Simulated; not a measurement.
**BGeH₂IS with the probe H: a probe moved round a molecule**

How does the energy of BGeH₂IS (SMILES I[B]1[S][GeH2]1) with the probe H change over two coordinates at once? A grid of runs gives the map.

Computed with an electronic-structure code. Level: UKS PBE-D4/def2-SVPD.

### 1 Starting geometry

SMILES `I[B]1[S][GeH2]1`, 6 atoms, charge 0, spin multiplicity 1.

Atoms are counted from 1 here; the program's logs count them from 0.

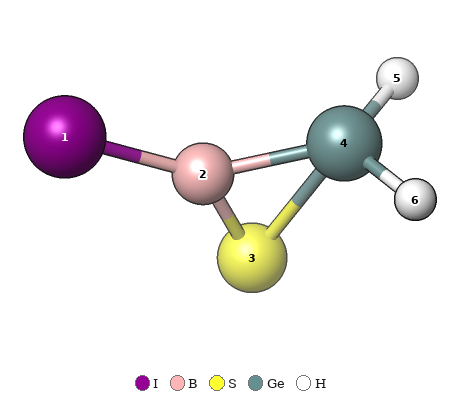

The starting geometry (iodine purple, boron pink, sulfur yellow, germanium teal, hydrogen white); atoms are numbered from 1 in the order of the file.

As a file:

```mol
BGeH2IS
  3D, bonds by distance, orders not assigned

  6  6  0  0  0  0  0  0  0  0999 V2000
   -1.5960   -2.6649    0.0945 I   0  0
   -0.2386   -1.0479    0.1144 B   0  0
    1.4746   -0.8162    0.4375 S   0  0
   -0.0297    0.9357   -0.1734 Ge  0  0
    0.4784    1.5582   -1.4956 H   0  0
   -0.0465    1.9709    0.9762 H   0  0
  1  2  8  0
  2  3  8  0
  2  4  8  0
  3  4  8  0
  4  5  8  0
  4  6  8  0
M  END
```

This geometry comes from a loose relaxation at PBE in a small basis, which is not shown.

### 2 Geometry optimisation

File input.yaml:

```yaml
crystal:
  periodic: [false, false, false]
  atoms:
    - { symbol: I, position_ang: [-1.596041, -2.66491, 0.094512] }
    - { symbol: B, position_ang: [-0.238629, -1.047905, 0.11439] }
    - { symbol: S, position_ang: [1.474619, -0.816168, 0.437524] }
    - { symbol: Ge, position_ang: [-0.029723, 0.935744, -0.173403] }
    - { symbol: H, position_ang: [0.47837, 1.558226, -1.495569] }
    - { symbol: H, position_ang: [-0.046496, 1.970913, 0.976247] }
basis:
  gaussian: { orbitals: def2-SVPD }
hamiltonian:
  xc: pbe
  dispersion: d4
output:
  forces: true
relax:
  f_tol: 0.003
  max_steps: 120
```

On the command line:

```sh
$ dft run input.yaml --threads 1 --pin off --max-ram 2560MiB --backend cpu --events-out ev --progress --plain --runs-dir out
```

The log of the run:

```text
Warning: RAYON_NUM_THREADS=1 ignored (pool sized by the plan → 1); use --threads N
The last accepted step is kept in <dir> (removed where the run ends without a failure and the disk answers)
Engine: dft, aarch64-unknown-linux-gnu
Functional definition: PBE
  parameter kappa = 0.804
  parameter beta = 0.06672455060314922
  exchange = pbe_x(kappa = kappa, mu = beta*pi^2/3)
  correlation = pbe_c(beta = beta)
1347 factors; their error is unknown
mean field evaluation 1: about -76135.2361 eV, gradient 3.8e1 eV
mean field evaluation 2: about -76123.1900 eV, gradient 6.9e1 eV
mean field evaluation 4: about -76138.9990 eV, gradient 3.4e0 eV
mean field evaluation 8: about -76139.0329 eV, gradient 1.4e-1 eV
mean field evaluation 16: about -76139.0065 eV, gradient 4.9e-5 eV
mean field -76139.00650225 eV, -2798.0568800856 hartree, gradient 4.9e-5 eV, S^2 0.000000; 0 other end points of the search recorded, 0 dependent functions left out
the calculation of the forces begins
reference -76139.00656124 eV, -2798.0568822533 hartree; 40, 40 occupied and 96, 96 virtual orbitals, 1347 factors
relax step   1: F+E_penalty+E_count = -76139.21356130 eV  Δ(F+E_penalty+E_count) = +0.000e0 eV  max|allowed force component| = 5.276e-3 eV/Å  Δτ_max = 0.0000 Å  (27 SCF iters, accepted)
these checks for a lower state are left out or cut short: starts, cluster_reference, orbital_swaps, neighbouring_geometries, increment
1347 factors; their error is unknown
mean field -76139.00650962 eV, -2798.0568803564 hartree, gradient 2.5e-5 eV, S^2 0.000000; 0 other end points of the search recorded, 0 dependent functions left out
the calculation of the forces begins
reference -76139.00656861 eV, -2798.0568825241 hartree; 40, 40 occupied and 96, 96 virtual orbitals, 1347 factors
relax step   2: F+E_penalty+E_count = -76139.21356067 eV  Δ(F+E_penalty+E_count) = +6.335e-7 eV  max|allowed force component| = 5.575e-3 eV/Å  Δτ_max = 0.0020 Å  (23 SCF iters, rejected (line search))
these checks for a lower state are left out or cut short: starts, cluster_reference, orbital_swaps, neighbouring_geometries, increment
1347 factors; their error is unknown
mean field -76139.00651109 eV, -2798.0568804104 hartree, gradient 4.0e-5 eV, S^2 0.000000; 0 other end points of the search recorded, 0 dependent functions left out
the calculation of the forces begins
reference -76139.00657008 eV, -2798.0568825782 hartree; 40, 40 occupied and 96, 96 virtual orbitals, 1347 factors
relax step   3: F+E_penalty+E_count = -76139.21356614 eV  Δ(F+E_penalty+E_count) = -4.844e-6 eV  max|allowed force component| = 2.154e-3 eV/Å  Δτ_max = 0.0010 Å  (21 SCF iters, accepted)
1347 factors; their error is unknown
mean field evaluation 32: about -76138.5488 eV, gradient 1.1e1 eV
mean field -76139.00651109 eV, -2798.0568804104 hartree, gradient 4.0e-5 eV, S^2 0.000000; 1 other end points of the search recorded, 0 dependent functions left out
the calculation of the forces begins
reference -76139.00657008 eV, -2798.0568825782 hartree; 40, 40 occupied and 96, 96 virtual orbitals, 1347 factors
Total energy: -76139.21362513 eV, -2798.0644917110 hartree
Atom 0 at    -1.596534    -2.664297     0.094542 Å, force    -0.000521    -0.001780     0.000573 eV/Å
Atom 1 at    -0.238034    -1.048423     0.113745 Å, force     0.000097     0.002154    -0.001535 eV/Å
Atom 2 at     1.474959    -0.815931     0.438140 Å, force     0.000339    -0.000512     0.000558 eV/Å
Atom 3 at    -0.029431     0.935560    -0.173305 Å, force    -0.000705    -0.001326     0.000030 eV/Å
Atom 4 at     0.477720     1.558231    -1.495548 Å, force     0.000182     0.000547     0.000557 eV/Å
Atom 5 at    -0.046581     1.970761     0.976128 Å, force     0.000607     0.000917    -0.000183 eV/Å
Dipole moment:    -0.145314     0.285399    -0.078487 e Å
```

Run time: 39 s. Hardware: 1 thread of Arm Neoverse N1, shared host; peak memory 0.19 GiB.

The steps of the relaxation:

```
step  energy from step 1 (eV)  largest force component (eV/Å)
   1                   0.0000                          0.0053
   2                   0.0000                          0.0056
   3                   0.0000                          0.0022
```

Distances of close pairs at the start and the end, largest changes first:

```
  bond  before (Å)  after (Å)  change (Å)
B2–Ge4       2.015      2.015      +0.000
 I1–B2       2.111      2.111      -0.000
Ge4–H5       1.547      1.547      -0.000
S3–Ge4       2.389      2.388      -0.000
Ge4–H6       1.547      1.547      -0.000
 B2–S3       1.759      1.759      +0.000
```

### 3 The part H radical alone, at the geometry typed

File input.yaml:

```yaml
crystal:
  periodic: [false, false, false]
  atoms:
    - { symbol: H, position_ang: [0.0, 0.0, 0.0] }
magnetization:
  spin_polarized: true
  initial_magnetization: 1
basis:
  gaussian: { orbitals: def2-SVPD }
hamiltonian:
  xc: pbe
```

On the command line:

```sh
$ dft run input.yaml --threads 1 --pin off --max-ram 2560MiB --backend cpu --events-out ev --progress --plain --runs-dir out
```

The log of the run:

```text
Warning: RAYON_NUM_THREADS=1 ignored (pool sized by the plan → 1); use --threads N
[... 6 set-up lines as earlier in the session ...]
45 factors; their error is unknown
mean field evaluation 1: about -13.5666 eV, gradient 4.0e-1 eV
mean field evaluation 2: about -13.5686 eV, gradient 4.7e-2 eV
mean field evaluation 4: about -13.5684 eV, gradient 7.9e-5 eV
mean field -13.56837506 eV, -0.4986285866 hartree, gradient 7.7e-5 eV, S^2 0.750000; 0 other end points of the search recorded, 0 dependent functions left out
reference -13.56839901 eV, -0.4986294667 hartree; 1, 0 occupied and 7, 8 virtual orbitals, 45 factors
Total energy: -13.56839901 eV, -0.4986294667 hartree
```

Run time: 0.14 s. Hardware: 1 thread of Arm Neoverse N1, shared host; peak memory 0.057 GiB.

### 4 Setting up the map

The probe is moved over a plane parallel to the molecule's main plane, 3.78 Å above it (x and y are the axes of that plane, centred on the molecule).

The axes are (1) x of the probe's H atom: 13 values from −3.78 Å; (2) y of the probe's H atom: 9 values from −2.52 Å.

Nothing else is relaxed (molecule and probe rigid). Energies count from molecule and probe far apart, each relaxed in its own basis (no counterpoise correction). Points are written as (first, second).

The probe H moves over a plane: parallel to the molecule's main plane, 3.78 Å above it. The molecule is turned into the frame of its main axes, as the inputs below show.

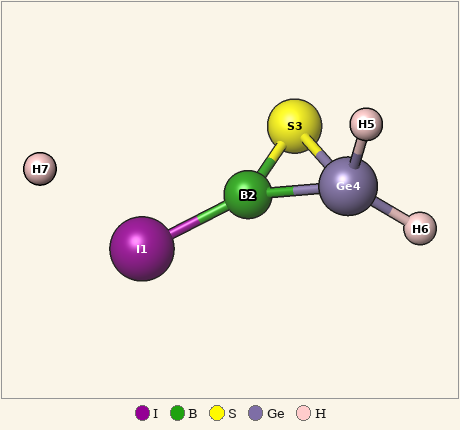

The geometry at (3.15 Å, 1.89 Å).

Of the runs on the grid, 3 are shown in the steps below; the others differ only in the two coordinates.

### 5 Grid point (3.15 Å, 1.89 Å)

File input.yaml:

```yaml
crystal:
  periodic: [false, false, false]
  atoms:
    - { symbol: I, position_ang: [2.311292, 0.158606, 0.000117] }
    - { symbol: B, position_ang: [0.204411, 0.024476, -0.000286] }
    - { symbol: S, position_ang: [-0.999762, -1.257553, 8.3e-05] }
    - { symbol: Ge, position_ang: [-1.515941, 1.074471, 8.6e-05] }
    - { symbol: H, position_ang: [-2.328269, 1.381851, 1.280277] }
    - { symbol: H, position_ang: [-2.328626, 1.381776, -1.279851] }
    - { symbol: H, position_ang: [3.15, 1.89, 3.78] }
magnetization:
  spin_polarized: true
  initial_magnetization: 1
basis:
  gaussian: { orbitals: def2-SVPD }
hamiltonian:
  xc: pbe
  dispersion: d4
output:
  forces: true
```

On the command line:

```sh
$ dft run input.yaml --threads 1 --pin off --max-ram 2560MiB --backend cpu --events-out ev --progress --plain --runs-dir out
```

The log of the run:

```text
Warning: RAYON_NUM_THREADS=1 ignored (pool sized by the plan → 1); use --threads N
[... 6 set-up lines as earlier in the session ...]
1411 factors; their error is unknown
mean field evaluation 1: about -76148.7774 eV, gradient 2.7e1 eV
mean field evaluation 2: about -76136.8482 eV, gradient 4.8e1 eV
mean field evaluation 4: about -76152.5767 eV, gradient 2.5e0 eV
mean field evaluation 8: about -76152.5860 eV, gradient 8.9e-2 eV
mean field evaluation 16: about -76152.5860 eV, gradient 6.6e-5 eV
mean field -76152.58601083 eV, -2798.5559178211 hartree, gradient 1.7e-5 eV, S^2 0.750021; 0 other end points of the search recorded, 0 dependent functions left out
the calculation of the forces begins
reference -76152.58608089 eV, -2798.5559203961 hartree; 41, 40 occupied and 103, 104 virtual orbitals, 1411 factors
Total energy: -76152.80022733 eV, -2798.5637901324 hartree
Atom 0 at     2.311292     0.158606     0.000117 Å, force     0.001777     0.003436     0.009200 eV/Å
Atom 1 at     0.204411     0.024476    -0.000286 Å, force    -0.000322     0.001966     0.000973 eV/Å
Atom 2 at    -0.999762    -1.257553     0.000083 Å, force     0.000525    -0.000198    -0.000074 eV/Å
Atom 3 at    -1.515941     1.074471     0.000086 Å, force     0.002755    -0.000546     0.000598 eV/Å
Atom 4 at    -2.328269     1.381851     1.280277 Å, force    -0.000634     0.000000    -0.000539 eV/Å
Atom 5 at    -2.328626     1.381776    -1.279851 Å, force    -0.001201     0.000026     0.000022 eV/Å
Atom 6 at     3.150000     1.890000     3.780000 Å, force    -0.002900    -0.004684    -0.010181 eV/Å
Dipole moment:    -0.143157     0.297395     0.001859 e Å
```

Wall time 23 s (1 thread of Arm Neoverse N1, shared host); peak memory 0.23 GiB.

On the map this point reads −1.76 kJ/mol.

### 6 Point (−0.63 Å, 0.00 Å)

input.yaml: that of step 5 with these lines changed.

```diff
@@ -9,3 +9,3 @@
     - { symbol: H, position_ang: [-2.328626, 1.381776, -1.279851] }
-    - { symbol: H, position_ang: [3.15, 1.89, 3.78] }
+    - { symbol: H, position_ang: [-0.63, 0.0, 3.78] }
 magnetization:
```

On the command line:

```sh
$ dft run input.yaml --threads 1 --pin off --max-ram 2560MiB --backend cpu --events-out ev --progress --plain --runs-dir out
```

The log of the run:

```text
Warning: RAYON_NUM_THREADS=1 ignored (pool sized by the plan → 1); use --threads N
[... 6 set-up lines as earlier in the session ...]
1411 factors; their error is unknown
mean field evaluation 1: about -76148.7909 eV, gradient 2.7e1 eV
mean field evaluation 2: about -76136.7494 eV, gradient 4.9e1 eV
mean field evaluation 4: about -76152.5828 eV, gradient 2.4e0 eV
mean field evaluation 8: about -76152.6179 eV, gradient 1.2e-1 eV
mean field evaluation 16: about -76152.5914 eV, gradient 8.8e-5 eV
mean field -76152.59141167 eV, -2798.5561162986 hartree, gradient 5.4e-5 eV, S^2 0.750044; 0 other end points of the search recorded, 0 dependent functions left out
the calculation of the forces begins
reference -76152.59147737 eV, -2798.5561187130 hartree; 41, 40 occupied and 103, 104 virtual orbitals, 1411 factors
Total energy: -76152.81423761 eV, -2798.5643050006 hartree
Atom 0 at     2.311292     0.158606     0.000117 Å, force    -0.000902    -0.001139     0.003280 eV/Å
Atom 1 at     0.204411     0.024476    -0.000286 Å, force    -0.003009     0.002791     0.004270 eV/Å
Atom 2 at    -0.999762    -1.257553     0.000083 Å, force     0.000568     0.000438     0.004373 eV/Å
Atom 3 at    -1.515941     1.074471     0.000086 Å, force     0.002478    -0.001492     0.005995 eV/Å
Atom 4 at    -2.328269     1.381851     1.280277 Å, force     0.001289    -0.000448     0.002353 eV/Å
Atom 5 at    -2.328626     1.381776    -1.279851 Å, force    -0.000980    -0.000741    -0.001597 eV/Å
Atom 6 at    -0.630000     0.000000     3.780000 Å, force     0.000554     0.000592    -0.018674 eV/Å
Dipole moment:    -0.142575     0.293555     0.004381 e Å
```

Run time: 21 s. Hardware: 1 thread of Arm Neoverse N1, shared host; peak memory 0.24 GiB.

On the map this point reads −3.11 kJ/mol.

### 7 Grid point (−1.89 Å, 0.00 Å)

input.yaml: that of step 6 with these lines changed.

```diff
@@ -9,3 +9,3 @@
     - { symbol: H, position_ang: [-2.328626, 1.381776, -1.279851] }
-    - { symbol: H, position_ang: [-0.63, 0.0, 3.78] }
+    - { symbol: H, position_ang: [-1.89, 0.0, 3.78] }
 magnetization:
```

On the command line:

```sh
$ dft run input.yaml --threads 1 --pin off --max-ram 2560MiB --backend cpu --events-out ev --progress --plain --runs-dir out
```

The log of the run:

```text
Warning: RAYON_NUM_THREADS=1 ignored (pool sized by the plan → 1); use --threads N
[... 6 set-up lines as earlier in the session ...]
1411 factors; their error is unknown
mean field evaluation 1: about -76148.7827 eV, gradient 2.7e1 eV
mean field evaluation 2: about -76136.7476 eV, gradient 4.9e1 eV
mean field evaluation 4: about -76152.5818 eV, gradient 2.4e0 eV
mean field evaluation 8: about -76152.6170 eV, gradient 1.1e-1 eV
mean field evaluation 16: about -76152.5906 eV, gradient 8.0e-5 eV
mean field -76152.59056009 eV, -2798.5560850035 hartree, gradient 4.5e-5 eV, S^2 0.750052; 0 other end points of the search recorded, 0 dependent functions left out
the calculation of the forces begins
reference -76152.59062616 eV, -2798.5560874314 hartree; 41, 40 occupied and 103, 104 virtual orbitals, 1411 factors
Total energy: -76152.81141111 eV, -2798.5642011288 hartree
Atom 0 at     2.311292     0.158606     0.000117 Å, force     0.000577    -0.000913     0.000849 eV/Å
Atom 1 at     0.204411     0.024476    -0.000286 Å, force    -0.003229     0.002570     0.001646 eV/Å
Atom 2 at    -0.999762    -1.257553     0.000083 Å, force    -0.002398     0.002280     0.010264 eV/Å
Atom 3 at    -1.515941     1.074471     0.000086 Å, force     0.000133     0.001324     0.000804 eV/Å
Atom 4 at    -2.328269     1.381851     1.280277 Å, force     0.001822    -0.001166     0.002539 eV/Å
Atom 5 at    -2.328626     1.381776    -1.279851 Å, force    -0.000513    -0.000900    -0.002939 eV/Å
Atom 6 at    -1.890000     0.000000     3.780000 Å, force     0.003608    -0.003195    -0.013164 eV/Å
Dipole moment:    -0.144120     0.294026     0.004980 e Å
```

Run time: 21 s. Hardware: 1 thread of Arm Neoverse N1, shared host; peak memory 0.24 GiB.

On the map this point reads −2.84 kJ/mol.

[end of part 1 of 2]
